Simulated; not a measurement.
# FH3OSi: interaction energy of a dimer with the counterpoise correction

The task is the interaction energy of a dimer with the counterpoise correction, for FH3OSi.

Program: the Python package of the program. Level of theory: PBE/def2-SVP. These are calculated values, not measurements.

## (1) Starting point

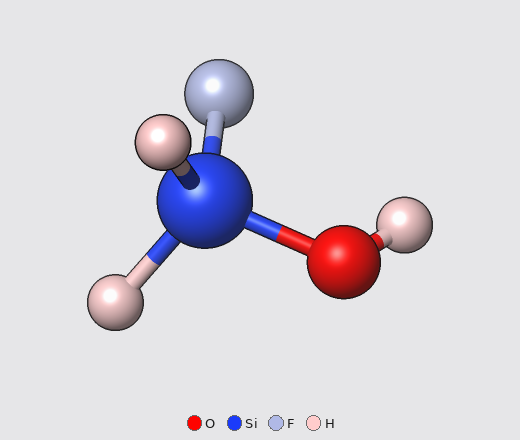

The structure that the script starts from, seen from a chosen angle (oxygen red, silicon blue, fluorine light blue, hydrogen pink).

The script holds or builds the structure itself.

## (2) The script

File fh3osi.py:

```python
# -*- coding: utf-8 -*-
'''Interaction energy of two FH3OSi molecules, with the counterpoise correction.'''

import dft

FIRST = [
    ('O', (-0.8776, 0.1304, -0.8857)),
    ('Si', (0.3692, 0.0937, 0.1255)),
    ('F', (-0.0991, -0.8554, 1.3216)),
    ('H', (-1.6124, -0.3347, -0.601)),
    ('H', (1.5342, -0.4987, -0.5998)),
    ('H', (0.6857, 1.4649, 0.6394)),
]
SECOND = [
    ('O', (4.103, -3.0943, 2.2714)),
    ('Si', (2.5025, -2.9742, 2.2227)),
    ('F', (2.06, -2.7557, 3.7416)),
    ('H', (4.4617, -3.0619, 3.1126)),
    ('H', (2.1543, -1.7829, 1.3898)),
    ('H', (1.8856, -4.2239, 1.6731)),
]

def energy(atoms, ghosts=()):
    molecule = dft.Crystal.molecule()
    for symbol, xyz in atoms:
        molecule = molecule.atom(symbol, xyz)
    calc = (
        molecule.calculation()
        .basis(gaussian='def2-SVP')
        .functional('pbe')
    )
    deck = calc.input()
    if ghosts:
        deck = deck.set(dft.key.basis.gaussian.ghost_atoms, [{'symbol': s, 'position_ang': list(xyz)} for s, xyz in ghosts])
    return dft.Session.from_dict(deck).plan().execute().report['free_energy_ev']


def main():
    # ghost atoms carry the functions of the partner
    both = energy(FIRST + SECOND)
    alone = energy(FIRST) + energy(SECOND)
    ghosted = energy(FIRST, SECOND) + energy(SECOND, FIRST)
    print(f'dimer {both:.6f} eV')
    print(f'interaction, uncorrected   {23.060548 * (both - alone):8.3f} kcal/mol')
    print(f'interaction, counterpoise  {23.060548 * (both - ghosted):8.3f} kcal/mol')
    print(f'basis-set superposition    {23.060548 * (alone - ghosted):8.3f} kcal/mol')


if __name__ == '__main__':
    main()
```

## (3) What the engine is handed

The engine receives this input (first run):

```yaml
crystal:
  periodic: [false, false, false]
  atoms:
    - { symbol: O, position_ang: [-0.8776, 0.1304, -0.8857] }
    - { symbol: Si, position_ang: [0.3692, 0.0937, 0.1255] }
    - { symbol: F, position_ang: [-0.0991, -0.8554, 1.3216] }
    - { symbol: H, position_ang: [-1.6124, -0.3347, -0.601] }
    - { symbol: H, position_ang: [1.5342, -0.4987, -0.5998] }
    - { symbol: H, position_ang: [0.6857, 1.4649, 0.6394] }
    - { symbol: O, position_ang: [4.103, -3.0943, 2.2714] }
    - { symbol: Si, position_ang: [2.5025, -2.9742, 2.2227] }
    - { symbol: F, position_ang: [2.06, -2.7557, 3.7416] }
    - { symbol: H, position_ang: [4.4617, -3.0619, 3.1126] }
    - { symbol: H, position_ang: [2.1543, -1.7829, 1.3898] }
    - { symbol: H, position_ang: [1.8856, -4.2239, 1.6731] }
basis:
  gaussian:
    orbitals: def2-SVP
hamiltonian:
  xc: pbe
```

## (4) Running it

Command:

```bash
$ python fh3osi.py
```

Standard output:

```text
dimer -25354.677029 eV
interaction, uncorrected     -0.300 kcal/mol
interaction, counterpoise     1.292 kcal/mol
basis-set superposition       1.592 kcal/mol
```

Wall time 8.2 s (1 thread of Arm Neoverse V2, shared host); peak memory 0.21 GiB.

## (5) Inputs of later runs

The engine's inputs for some of the other runs:

Run 2, against run 1:

```diff
@@ -10,6 +9,0 @@
-    - { symbol: O, position_ang: [4.103, -3.0943, 2.2714] }
-    - { symbol: Si, position_ang: [2.5025, -2.9742, 2.2227] }
-    - { symbol: F, position_ang: [2.06, -2.7557, 3.7416] }
-    - { symbol: H, position_ang: [4.4617, -3.0619, 3.1126] }
-    - { symbol: H, position_ang: [2.1543, -1.7829, 1.3898] }
-    - { symbol: H, position_ang: [1.8856, -4.2239, 1.6731] }
```

Run 3, against run 1:

```diff
@@ -4,6 +3,0 @@
-    - { symbol: O, position_ang: [-0.8776, 0.1304, -0.8857] }
-    - { symbol: Si, position_ang: [0.3692, 0.0937, 0.1255] }
-    - { symbol: F, position_ang: [-0.0991, -0.8554, 1.3216] }
-    - { symbol: H, position_ang: [-1.6124, -0.3347, -0.601] }
-    - { symbol: H, position_ang: [1.5342, -0.4987, -0.5998] }
-    - { symbol: H, position_ang: [0.6857, 1.4649, 0.6394] }
```

Run 4, against run 1:

```diff
@@ -10,6 +9,0 @@
-    - { symbol: O, position_ang: [4.103, -3.0943, 2.2714] }
-    - { symbol: Si, position_ang: [2.5025, -2.9742, 2.2227] }
-    - { symbol: F, position_ang: [2.06, -2.7557, 3.7416] }
-    - { symbol: H, position_ang: [4.4617, -3.0619, 3.1126] }
-    - { symbol: H, position_ang: [2.1543, -1.7829, 1.3898] }
-    - { symbol: H, position_ang: [1.8856, -4.2239, 1.6731] }
@@ -18,0 +13,7 @@
+    ghost_atoms:
+      - { symbol: O, position_ang: [4.103, -3.0943, 2.2714] }
+      - { symbol: Si, position_ang: [2.5025, -2.9742, 2.2227] }
+      - { symbol: F, position_ang: [2.06, -2.7557, 3.7416] }
+      - { symbol: H, position_ang: [4.4617, -3.0619, 3.1126] }
+      - { symbol: H, position_ang: [2.1543, -1.7829, 1.3898] }
+      - { symbol: H, position_ang: [1.8856, -4.2239, 1.6731] }
```

## (6) What each run gave

The 5 runs, in the order started:

```csv
run,system,ghost atoms,energy (eV),SCF cycles,CPU time (s)
1,F2H6O2Si2,not set,-25354.6770,17,2.4
2,FH3OSi,not set,-12677.3320,14,0.67
3,FH3OSi,not set,-12677.3320,14,0.67
4,FH3OSi,a list of 6,-12677.3933,14,2
5,FH3OSi,a list of 6,-12677.3397,14,2
```

Totals carry meaning only in balanced differences at one level of theory.

## (7) Outcome

| quantity | value |
| --- | --- |
| interaction energy, uncorrected | -0.300 kcal/mol |
| interaction energy, counterpoise | 1.292 kcal/mol |
| runs compared | 5 |

What this shows: The counterpoise correction turns the binding into repulsion: what looked like attraction was the basis set's error. Uncorrected it is -0.300 kcal/mol, with the counterpoise correction 1.292 kcal/mol; the difference, 1.592 kcal/mol, is the superposition error. The sign changes with the correction, so this basis doesn't settle it. Reading the output:
- The dimer is a generated trial pose of unrelaxed monomers, not a minimum, so the figure is no binding energy, and the basis set is small.
- This level lacks the dispersion part of the attraction (electrostatics and induction are there), which can decide the sign where the interaction is weak.
